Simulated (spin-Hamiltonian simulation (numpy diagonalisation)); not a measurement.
# Energy levels of Cu²⁺ in a magnetic field

Levels of a spin Hamiltonian for Cu²⁺ in an elongated octahedron with the field along z. Spin S = 1/2; g = 2.0795, 2.1025 and 2.3585 along x, y and z; A(⁶³Cu) = −102, −73.3 and −565 MHz along x, y and z.

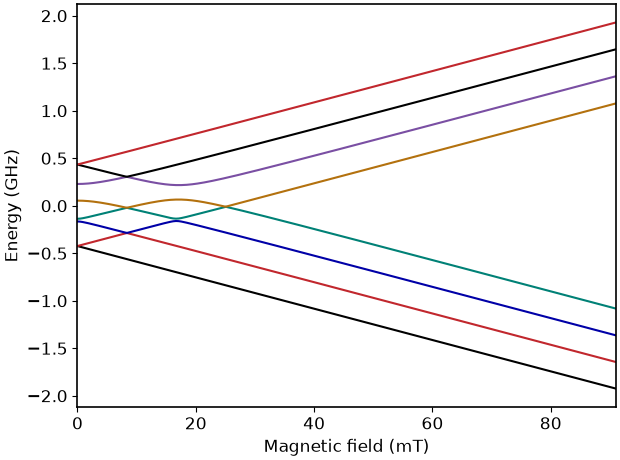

The diagram has 8 levels: 2S + 1 = 2 for the electron spin times 2I + 1 = 4 for the ⁶³Cu nucleus. At zero field they fall into seven groups between 0 and 858 MHz above the lowest. The splitting comes from the hyperfine coupling alone. Towards strong fields the slopes approach ±g μ_B/2h = ±16.5 GHz/T. Within each bundle neighbouring levels end up about |A|/2 = 282 MHz apart, with A the hyperfine coupling along z.

Unless a measurement is named, the values are calculated.
